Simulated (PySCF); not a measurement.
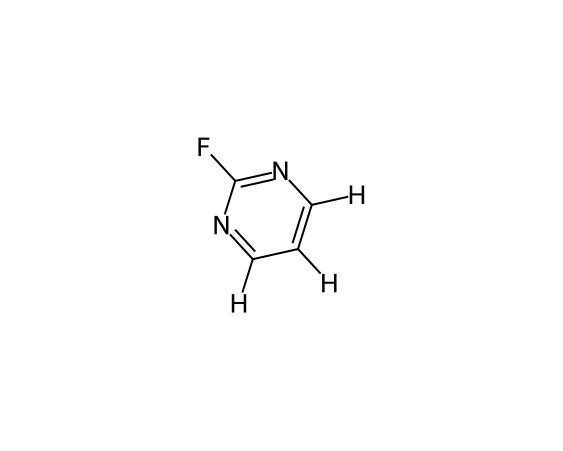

Figure made from data computed with PySCF.

2D structure.

Q: Give its SMILES.

A: Fc1ncccn1

Q: What is the molecular formula?

A: C4H3FN2.

Q: An optimisation with PBE0-D3(BJ)/def2-SVP gave a structure of which point group?

A: C2v.

Run time: the PBE0-D3(BJ)/def2-SVP geometry optimisation behind this (10 atoms in its input) took 21 s on one thread (processor not recorded).
